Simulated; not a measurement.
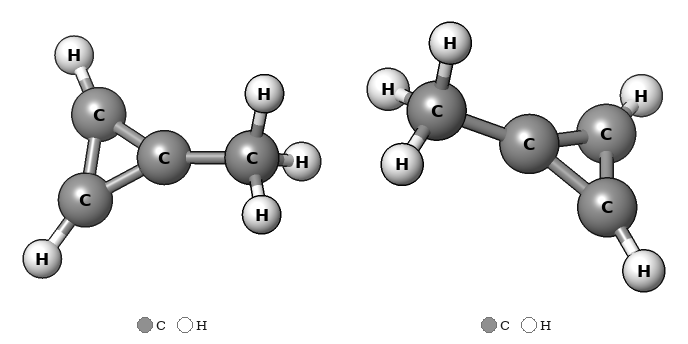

The same structure drawn twice, from different directions.

Charge +1, singlet. The geometry was computed by an optimisation with PBE-D4/def2-SVP. No frequency run is at hand to confirm it as a minimum.

Describe the molecule.

It has 9 atoms: 4 carbon and 5 hydrogen (C4H5(+)). Coordination, clear cases only: 1 C tetrahedral.

Timing: the calculation behind this (9 atoms in its input) took 16 s of wall time on 2 threads of Arm Neoverse V1. The host was shared, so the time is rough. The program was a development build.
